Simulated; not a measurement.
# Li2O (111) on Mg(0001): work function and capacitance, part 4 of 6

How does Li2O (111) on Mg(0001) act as a gate dielectric or work-function layer?

Plane-wave DFT, PBE-D3(BJ), built-in PAW.

So far. Step 8 (Field on, atoms free, 7 atoms, units 1, field -0.1 V/Å): The dipole is -0.0474 e·Å. Step 9 (Response with the atoms relaxed): From the metal's top layer to the film's top atom it is 4.4 Å, gap included. Seen from far outside, the potential is that of a bare conductor whose surface lies 0.88 Å over the top atom: the vacuum-equivalent thickness, -0.88 Å.

## Step 10: Film on the metal, relaxed, 10 atoms, units 2

This step: plane-wave DFT, PBE-D3(BJ), built-in PAW.

System of this step: 2 units of Li2O (111) on Mg(0001). The cell holds 10 atoms: 4 Mg, 4 Li and 2 O. Its edges and angles: a = 3.267 Å, b = 3.267 Å, c = 32.536 Å, α = 90.0°, β = 90.0°, γ = 120.0°. Regions: metal, 4 atoms (4 Mg); film, 6 atoms (4 Li and 2 O). Vacuum lies along c.

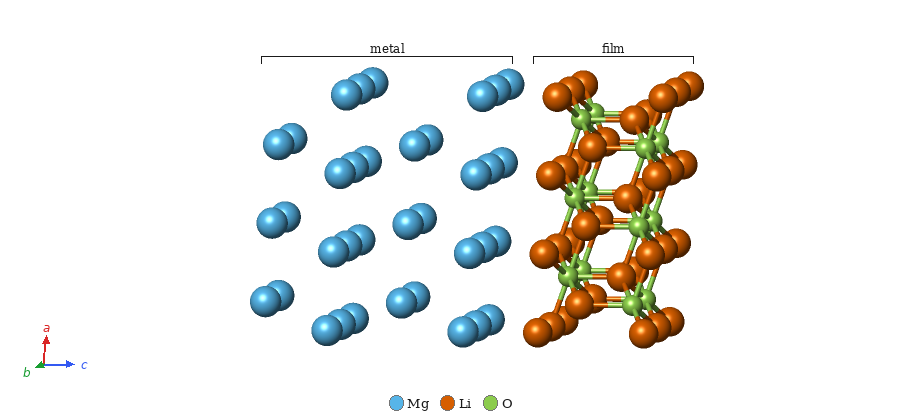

The cell of this step (magnesium blue, lithium orange, oxygen green). Bonds to atoms that aren't drawn are left out. 3×2×1 cells are drawn. Some periodic images of atoms are drawn too.

The next thickness, treated alike, to see whether the work function has settled and what the added layers screen.

File input.yaml:

```yaml
crystal:
  lattice:
    - [3.26683333, 0.0, 0.0]
    - [-1.63341666, 2.82916065, 0.0]
    - [0.0, 0.0, 32.5360767532]
  atoms:
    - { symbol: Mg, position: [0.33333333, 0.66666667, 0.2766160182] }
    - { symbol: Mg, position: [0.0, 0.0, 0.355610785] }
    - { symbol: Mg, position: [0.33333333, 0.66666667, 0.4346055518] }
    - { symbol: Mg, position: [0.0, 0.0, 0.5136003186] }
    - { symbol: Li, position: [0.0, 0.0, 0.6004116457] }
    - { symbol: O, position: [0.66666666, 0.33333334, 0.620907035] }
    - { symbol: Li, position: [0.33333333, 0.66666667, 0.6414024244] }
    - { symbol: Li, position: [0.66666666, 0.33333334, 0.6823932031] }
    - { symbol: O, position: [0.33333333, 0.66666667, 0.7028885924] }
    - { symbol: Li, position: [0.0, 0.0, 0.7233839818] }
kpoints:
  mp_grid: { grid: [12, 12, 1] }
hamiltonian:
  xc: pbe
  dispersion: d3bj
scf:
  occupations: { method: fermi_dirac, width: 0.1 }
  convergence: { dr2_threshold: 1.0e-09 }
efield:
  axis: 3
  dipole_correction: true
  ramp_position: 0.97
  ramp_width: 0.06
relax:
  f_tol: 0.005
  max_steps: 90
  constraints: [{ sites: [0, 1] }]
output:
  dos: { projected: true, e_range: [-8, 6] }
  bader: true
  write_potential: true
  write_density: true
  volumetric_format: npy
  elf: true
```

Launch:

```
$ dft run input.yaml --threads 4 --pin off --max-ram 8192MiB --backend cpu --events-out ev --progress --plain --runs-dir out
```

Numbers of over 12 decimals in the logs are rounded to 6 here.

Output:

```text
[...]
Crystal: 10 atoms, lattice volume = 300.711 Å³
Basis set: ecut = 420 eV, 6025 PW (Γ), exchange–correlation on 48×48×450 points (8 copies of the dense FFT grid, shifted against one another)
Bands: 42, of which v1, the nominal top of the filled ones, is band 32 counted from 1 (31 counted from 0)
Symmetry: 6 space group operations
[...]
k-points: 19 of 144 (time reversal used)
[...]
SCF iter   1: F=—  HF=-9655.660500 eV  |F-HF|=—  |Δ(HF+E_count)|=         —  Δρ=1.25e-3  dr2=8.49e-2  ethr=1.77e-3  p=0.075 e·Å  D=4.53e-2 V/Å  ΔV_dip=-1.47 eV  dr2_dipole=4.73e-3  V_vac-E_F(+/−)=2.26/3.73 eV  ⟨swp⟩=10.8  Hψ=4301  notcnv=0  defer=11
[...]
SCF iter  11: F=-9655.654653 eV  HF=-9655.654653 eV  |F-HF|=3.40e-9  |Δ(HF+E_count)|=   3.26e-9  Δρ=2.63e-7  dr2=4.21e-10  ethr=1.56e-12  p=0.057 e·Å  D=3.44e-2 V/Å  ΔV_dip=-1.12 eV  dr2_dipole=4.05e-12  V_vac-E_F(+/−)=2.64/3.76 eV  ⟨swp⟩=12.3  Hψ=4109  notcnv=0
SCF 1 converged in 11 iterations: F = -9655.654653 eV  dr2 = 4.21e-10
[...]
relax step   1: F+E_penalty+E_count = -9655.65465329 eV  Δ(F+E_penalty+E_count) = +0.000e0 eV  max|allowed force component| = 4.170e-1 eV/Å  Δτ_max = 0.0000 Å  (11 SCF iters, accepted)
[...]
SCF iter  11: F=-9655.705401 eV  HF=-9655.705401 eV  |F-HF|=1.65e-9  |Δ(HF+E_count)|=   3.73e-9  Δρ=4.48e-7  dr2=8.68e-10  ethr=1.56e-12  p=0.039 e·Å  D=2.34e-2 V/Å  ΔV_dip=-0.76 eV  dr2_dipole=5.98e-11  V_vac-E_F(+/−)=3.00/3.76 eV  ⟨swp⟩=10.9  Hψ=4555  notcnv=0
SCF 2 converged in 11 iterations: F = -9655.705401 eV  dr2 = 8.68e-10
[...]
relax step   2: F+E_penalty+E_count = -9655.70540115 eV  Δ(F+E_penalty+E_count) = -5.075e-2 eV  max|allowed force component| = 1.208e-1 eV/Å  Δτ_max = 0.1497 Å  (11 SCF iters, accepted)
SCF iter   1: F=—  HF=-9655.718123 eV  |F-HF|=—  |Δ(HF+E_count)|=         —  Δρ=1.90e-3  dr2=4.69e-2  ethr=5.04e-4  p=0.039 e·Å  D=2.34e-2 V/Å  ΔV_dip=-0.76 eV  dr2_dipole=2.20e-3  V_vac-E_F(+/−)=2.98/3.75 eV  ⟨swp⟩=2.6  Hψ=1507  notcnv=0  defer=30
[...]
SCF iter  10: F=-9655.709389 eV  HF=-9655.709389 eV  |F-HF|=6.03e-9  |Δ(HF+E_count)|=   4.13e-8  Δρ=3.67e-7  dr2=3.53e-10  ethr=1.56e-12  p=0.034 e·Å  D=2.04e-2 V/Å  ΔV_dip=-0.66 eV  dr2_dipole=6.95e-12  V_vac-E_F(+/−)=3.10/3.76 eV  ⟨swp⟩=10.0  Hψ=4518  notcnv=0
SCF 3 converged in 10 iterations: F = -9655.709389 eV  dr2 = 3.53e-10
relax step   3: F+E_penalty+E_count = -9655.70938920 eV  Δ(F+E_penalty+E_count) = -3.988e-3 eV  max|allowed force component| = 2.476e-2 eV/Å  Δτ_max = 0.0603 Å  (10 SCF iters, accepted)
[...]
relax step   4: F+E_penalty+E_count = -9655.70968656 eV  Δ(F+E_penalty+E_count) = -2.974e-4 eV  max|allowed force component| = 5.098e-2 eV/Å  Δτ_max = 0.0286 Å  (9 SCF iters, accepted)
[...]
relax step   5: F+E_penalty+E_count = -9655.71007060 eV  Δ(F+E_penalty+E_count) = -3.840e-4 eV  max|allowed force component| = 7.590e-3 eV/Å  Δτ_max = 0.0215 Å  (10 SCF iters, accepted)
[...]
relax step   6: F+E_penalty+E_count = -9655.71016513 eV  Δ(F+E_penalty+E_count) = -9.453e-5 eV  max|allowed force component| = 6.198e-3 eV/Å  Δτ_max = 0.0174 Å  (9 SCF iters, accepted)
SCF iter   1: F=—  HF=-9655.711216 eV  |F-HF|=—  |Δ(HF+E_count)|=         —  Δρ=6.69e-4  dr2=3.91e-3  ethr=6.39e-5  p=0.033 e·Å  D=1.96e-2 V/Å  ΔV_dip=-0.64 eV  dr2_dipole=5.54e-5  V_vac-E_F(+/−)=3.12/3.76 eV  ⟨swp⟩=2.0  Hψ=1466  notcnv=0  defer=32
[...]
SCF iter   9: F=-9655.710200 eV  HF=-9655.710200 eV  |F-HF|=6.74e-9  |Δ(HF+E_count)|=   3.41e-9  Δρ=4.06e-7  dr2=3.48e-10  ethr=1.56e-12  p=0.032 e·Å  D=1.95e-2 V/Å  ΔV_dip=-0.63 eV  dr2_dipole=4.62e-11  V_vac-E_F(+/−)=3.13/3.76 eV  ⟨swp⟩=9.2  Hψ=4398  notcnv=0
SCF 7 converged in 9 iterations: F = -9655.710200 eV  dr2 = 3.48e-10
relax step   7: F+E_penalty+E_count = -9655.71019987 eV  Δ(F+E_penalty+E_count) = -3.475e-5 eV  max|allowed force component| = 2.813e-3 eV/Å  Δτ_max = 0.0157 Å  (9 SCF iters, accepted)
[...]
WARN: The input density's exchange-correlation potential varies sharply where the density is thin. Do not read a vacuum level from v_tot or v_xc, or from such a field of the output density. On a cell that repeats whose density bears no net charge and no dipole along the vacuum's axis use v_es (v_loc + v_h of the components); under efield.dipole_correction with no amplitude use v_es + v_field, which holds any external [...]
SCF converged after 9 iterations
Free energy (F): -9655.710200 eV
[...]
Internal energy: -9655.632762 eV  (E = F + TS)
E sigma→0 (E₀):  -9655.671481 eV
Entropy (-TS):   -0.077438 eV (-7.744 meV/atom)
Fermi energy:    0.568777 eV
Dipole field:    D = 0.019469 V/Å  (p = 0.032354 e·Å, saw-weighted, corrected)
Work function:   Φ+ = 3.1275 eV   Φ− = 3.7608 eV
[...]
--- Forces (eV/Å), atoms counted from 1 ---
  atom   1  Mg     0.00000000    -0.00000000     0.03118450
  atom   2  Mg     0.00000000     0.00000000    -0.03155898
  atom   3  Mg     0.00000000    -0.00000000    -0.00012685
  atom   4  Mg    -0.00000000     0.00000000     0.00056127
  atom   5  Li     0.00000000     0.00000000    -0.00147848
  atom   6  O      0.00000000     0.00000000     0.00251302
  atom   7  Li    -0.00000000    -0.00000000     0.00014446
  atom   8  Li     0.00000000     0.00000000     0.00050056
  atom   9  O     -0.00000000    -0.00000000    -0.00281251
  atom  10  Li     0.00000000    -0.00000000     0.00111322
  max |Σ_I F_I| component: 4.02e-5 eV/Å
--- Band table (eV; the first three rows and the last of 19) ---
  k-point 0: bands = [... 28 lower, -0.6037, -0.6037, -0.3626, -0.3626, -0.0877, 2.0775, 2.7704, 3.7005, ... 6 higher]
  k-point 1: bands = [... 28 lower, -0.7051, -0.6728, -0.5132, -0.4000, 0.0173, 2.1960, 2.8883, 3.8205, ... 6 higher]
  k-point 2: bands = [... 28 lower, -0.8682, -0.8477, -0.7638, -0.5070, 0.3326, 2.5408, 3.2361, 4.1717, ... 6 higher]
  k-point 18: bands = [... 28 lower, 0.0711, 0.0866, 0.1535, 0.8135, 0.8387, 0.9119, 2.1160, 2.4823, ... 6 higher]
--- Relaxed structure (7 steps of the walk, 7 accepted, 0 SCFs on fresh bases) ---
  F+E_penalty+E_count = -9655.71019987 eV   max|allowed force component| = 2.813e-3 eV/Å
  atoms:
    - { symbol: Mg, position: [0.333333, 0.666667, 0.2766160182] }
    - { symbol: Mg, position: [-1.480297360652338e-17, 3.700743194835692e-18, 0.355611] }
    - { symbol: Mg, position: [0.333333, 0.666667, 0.432542] }
    - { symbol: Mg, position: [-1.767956928817885e-17, 2.262445354007952e-18, 0.510221] }
    - { symbol: Li, position: [-8.331738230102525e-18, 6.936360883045984e-18, 0.608014] }
    - { symbol: O, position: [0.666667, 0.333333, 0.627098] }
    - { symbol: Li, position: [0.333333, 0.666667, 0.647188] }
    - { symbol: Li, position: [0.666667, 0.333333, 0.687883] }
    - { symbol: O, position: [0.333333, 0.666667, 0.708392] }
    - { symbol: Li, position: [-1.1799727877213086e-17, 5.202366059488648e-18, 0.726912] }
--- Bader charges: 10 sites ---
  site symbol  charge [e]  shift [e]
     0     Mg      0.0093     0.0000
     1     Mg     -0.0096     0.0000
     2     Mg      0.0019     0.0000
     3     Mg     -0.0135     0.0000
     4     Li      0.8650     0.0007
     5      O     -1.7063     0.0016
     6     Li      0.8518     0.0009
     7     Li      0.8514     0.0010
     8      O     -1.7202     0.0017
     9     Li      0.8701     0.0007
  estimated error of the sums over rays = 3.1e-4 e
```

Elapsed: 2.5 min, on 4 threads of Intel Xeon at 2.50GHz (Skylake/Cascade Lake), shared host; peak memory 0.76 GiB.

The steps of the relaxation:

```csv
step,energy less that of the first step (eV),largest force component (eV/Å)
1,0.0000,0.4170
2,-0.0507,0.1208
3,-0.0547,0.0248
4,-0.0550,0.0510
5,-0.0554,0.0076
6,-0.0555,0.0062
7,-0.0555,0.0028
```

The run keeps the 6 symmetry operations that it works with, so distortions that break them were not tested.

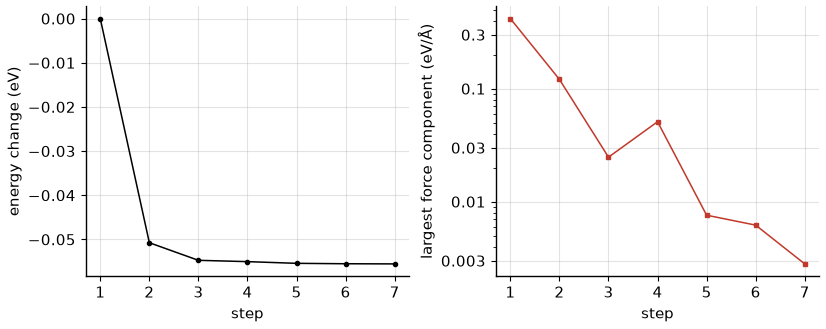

Energy and largest force along the relaxation.

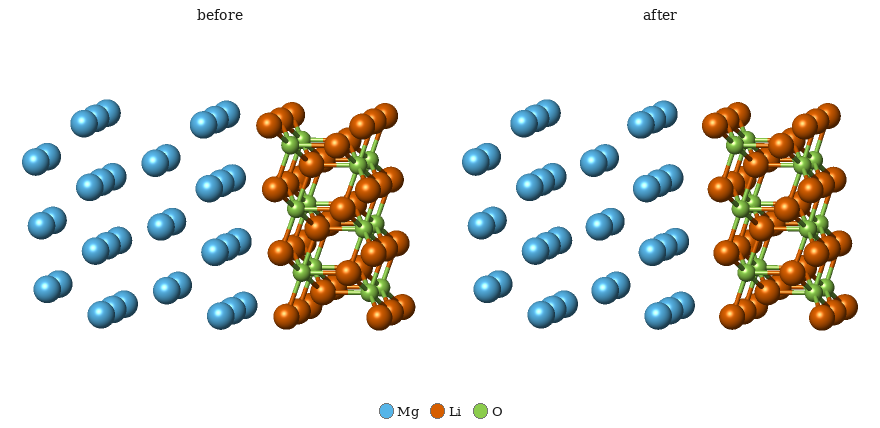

Before and after, at one scale. Bonds to atoms that aren't drawn are left out.

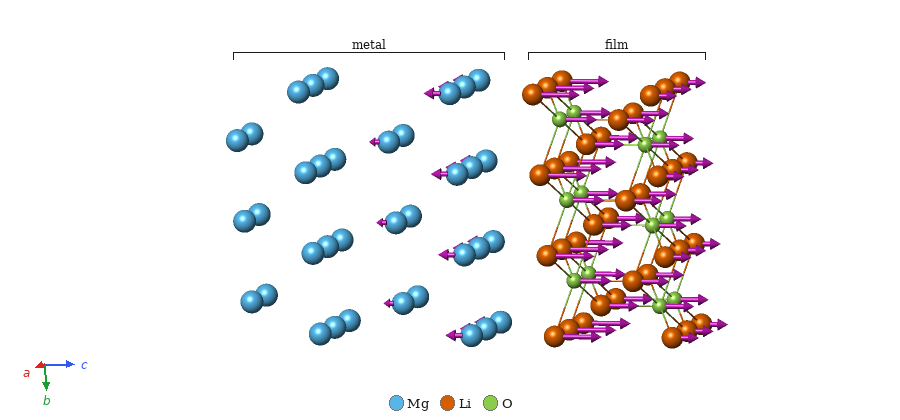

Displacements in the relaxation, exaggerated; the longest in the cell stands for 0.25 Å. Bonds to atoms that aren't drawn are left out. 2×3×1 cells are drawn. Some periodic images of atoms are drawn too.

The atoms that moved most (Å):

```csv
atom,dx,dy,dz,length
Li5,0.000,0.000,0.247,0.247
O6,0.000,0.000,0.201,0.201
Li7,0.000,0.000,0.188,0.188
O9,0.000,0.000,0.179,0.179
Li8,0.000,0.000,0.179,0.179
Li10,0.000,0.000,0.115,0.115
Mg4,0.000,0.000,-0.110,0.110
Mg3,0.000,0.000,-0.067,0.067
```

The relaxed structure:

```cif
data_structure
_symmetry_space_group_name_H-M 'P 1'
_symmetry_Int_Tables_number 1
_cell_length_a 3.2668
_cell_length_b 3.2668
_cell_length_c 32.5361
_cell_angle_alpha 90.000
_cell_angle_beta 90.000
_cell_angle_gamma 120.000
_cell_volume 300.71
loop_
_atom_site_label
_atom_site_type_symbol
_atom_site_fract_x
_atom_site_fract_y
_atom_site_fract_z
_atom_site_occupancy
Mg1 Mg 0.33333 0.66667 0.27662 1
Mg2 Mg 0.00000 0.00000 0.35561 1
Mg3 Mg 0.33333 0.66667 0.43254 1
Mg4 Mg 0.00000 0.00000 0.51022 1
Li5 Li 0.00000 0.00000 0.60801 1
O6 O 0.66667 0.33333 0.62710 1
Li7 Li 0.33333 0.66667 0.64719 1
Li8 Li 0.66667 0.33333 0.68788 1
O9 O 0.33333 0.66667 0.70839 1
Li10 Li 0.00000 0.00000 0.72691 1
```

This step gave:

* energy at zero smearing: -9655.6715 eV
* work function, upper face: 3.128 eV
* work function, lower face: 3.761 eV
* dipole along the normal: 0.03235 e·Å
* step between the vacuum levels: -0.6333 eV

The density of states has structure finer than the step of the table below, so its rows give means over 0.5 eV, whole bins alone (the curve runs from -8 to 2 eV). Peaks (eV: height): -2.84: 7.42, -2.21: 13.8, -1.93: 10.8, -1.79: 10.4, -1.51: 11.8, -1.30: 16.8, -1.12: 7.42.

Density of states against energy, zero at the Fermi level; means over each step:

| energy (eV) | density of states (states/eV a cell) |
| --- | --- |
| -7.0 | 0 |
| -6.5 | 0.183 |
| -6.0 | 0.388 |
| -5.5 | 0.711 |
| -5.0 | 0.785 |
| -4.5 | 0.881 |
| -4.0 | 1.20 |
| -3.5 | 1.66 |
| -3.0 | 3.93 |
| -2.5 | 4.57 |
| -2.0 | 8.69 |
| -1.5 | 8.59 |
| -1.0 | 3.78 |
| -0.5 | 2.25 |
| 0.0 | 1.86 |
| 0.5 | 1.76 |
| 1.0 | 2.40 |
| 1.5 | 2.05 |

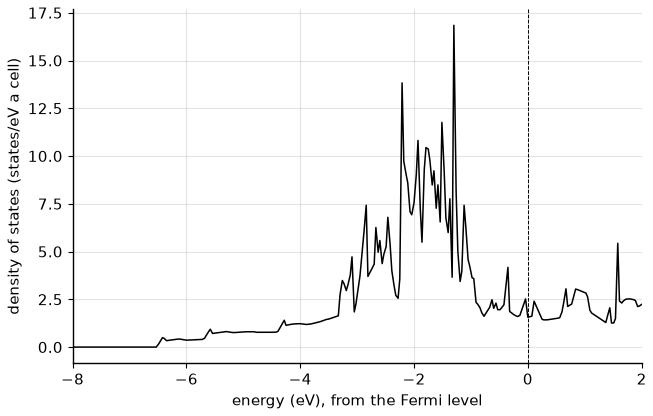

Density of states, plotted against energy.

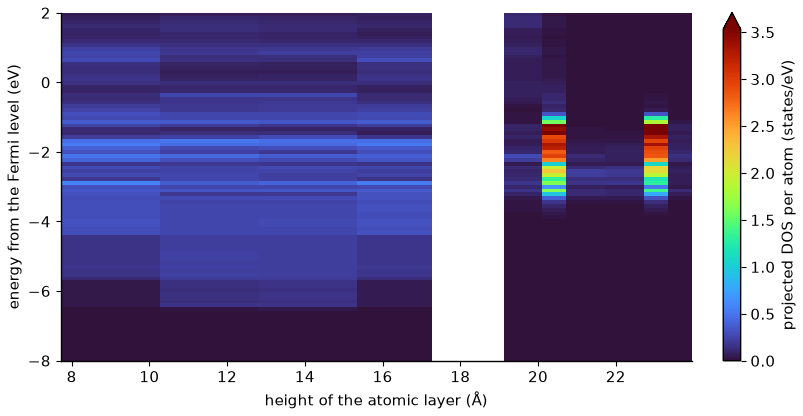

Projected DOS per atom over height of the atomic layer and energy from the Fermi level. Layers: Mg Mg Mg Mg Li O Li Li O Li from below.

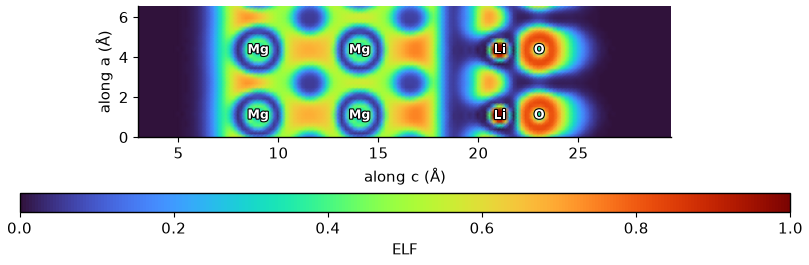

ELF in the ca plane at fractional y = 0.667, with atoms of Mg and Li and O within 0.2 Å of it. It is the smooth field of the valence electrons, not physical close to the nuclei. The far vacuum is left out of the map.

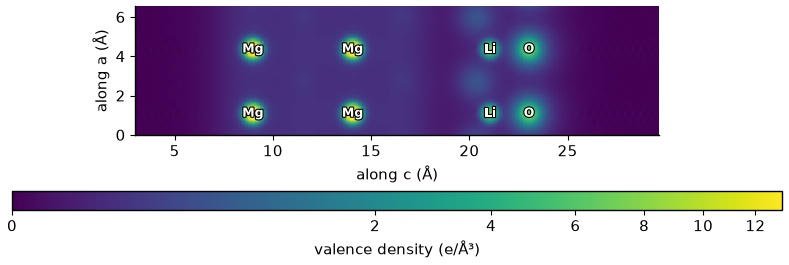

Valence density in the ca plane at fractional y = 0.667, with atoms of Mg and Li and O within 0.2 Å of it. It is the smooth field of the valence electrons, not physical close to the nuclei. The colour scale is stretched toward low values. The far vacuum is left out of the map.

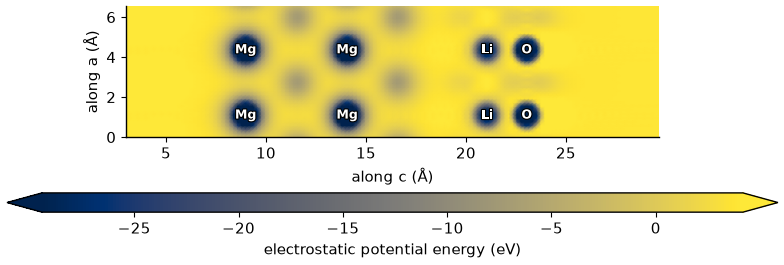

Electrostatic potential energy in the ca plane at fractional y = 0.667, with atoms of Mg and Li and O within 0.2 Å of it. With pseudopotentials it is smooth inside the atoms' cores, unlike the true potential. The far vacuum is left out of the map.

The relaxation took 7 steps and lowered the energy by 0.056 eV; the largest force on the free atoms ends at 0.0028 eV/Å.

The work function is now 3.13 eV, -0.64 eV from the bare metal.

## Step 11: Atoms held, 10 atoms, units 2, field 0.1 V/Å

File input.yaml:

```yaml
crystal:
  lattice:
    - [3.2668333279, -2.9e-09, 0.0]
    - [-1.6334166614, 2.8291606533, 0.0]
    - [0.0, 0.0, 32.5360767532]
  atoms:
    - { symbol: Mg, position: [0.3333333333, 0.6666666667, 0.2766160182] }
    - { symbol: Mg, position: [0.0, 0.0, 0.355610785] }
    - { symbol: Mg, position: [0.3333333333, 0.6666666667, 0.4325423587] }
    - { symbol: Mg, position: [0.0, 0.0, 0.5102208199] }
    - { symbol: Li, position: [0.0, 0.0, 0.6080142196] }
    - { symbol: O, position: [0.6666666667, 0.3333333333, 0.6270983331] }
    - { symbol: Li, position: [0.3333333333, 0.6666666667, 0.6471875043] }
    - { symbol: Li, position: [0.6666666667, 0.3333333333, 0.6878828199] }
    - { symbol: O, position: [0.3333333333, 0.6666666667, 0.7083919306] }
    - { symbol: Li, position: [0.0, 0.0, 0.7269122722] }
kpoints:
  mp_grid: { grid: [12, 12, 1] }
hamiltonian:
  xc: pbe
  dispersion: d3bj
scf:
  occupations: { method: fermi_dirac, width: 0.1 }
  convergence: { dr2_threshold: 1.0e-10 }
efield:
  axis: 3
  dipole_correction: true
  ramp_position: 0.97
  ramp_width: 0.06
  amplitude: 0.1
output:
  write_potential: true
  write_density: true
  volumetric_format: npy
```

Output:

```text
[...]
Crystal: 10 atoms, lattice volume = 300.711 Å³
Basis set: ecut = 420 eV, 6025 PW (Γ)
Bands: 42, of which v1, the nominal top of the filled ones, is band 32 counted from 1 (31 counted from 0)
Symmetry: 6 space group operations
[...]
k-points: 19 of 144 (time reversal used)
[...]
k-point 0: bands = [... 28 lower, -0.5977, -0.5977, -0.3331, -0.3331, -0.1500, 1.9904, 2.9773, 3.4953, ... 6 higher]
  k-point 1: bands = [... 28 lower, -0.6994, -0.6654, -0.4844, -0.3718, -0.0466, 2.1085, 3.0964, 3.6163, ... 6 higher]
  k-point 2: bands = [... 28 lower, -0.8526, -0.8383, -0.7511, -0.4809, 0.2632, 2.4529, 3.4451, 3.9739, ... 6 higher]
  k-point 18: bands = [... 28 lower, -0.0003, 0.0151, 0.0821, 0.7426, 0.7666, 0.8404, 2.0442, 2.4126, ... 6 higher]
[key lines of the parts left out:]
SCF converged after 20 iterations
Free energy (F): -9655.717714 eV
Fermi energy:    0.497409 eV
Dipole field:    D = 0.069168 V/Å  (p = 0.114945 e·Å, saw-weighted, corrected)
```

The job ended after 42 s (4 threads; peak memory 0.72 GiB).

The dipole is 0.115 e·Å.

(Continued in part 5 of 6.)

[Logs are printed without paths, hosts, clocks, repeated set-up lines and the standing remarks that a program may print on its own settings, such as how far it seeks lower states.]

[Hosts, paths, dates, database ids (printed as entryN), source tags and the programs' standing remarks are cut or masked in the printed files.]

[Maps of the electrostatic potential energy from the program leave out the sawtooth potential of an applied field or a dipole correction, so their vacuum need not be flat; planar profiles and work functions include it.]
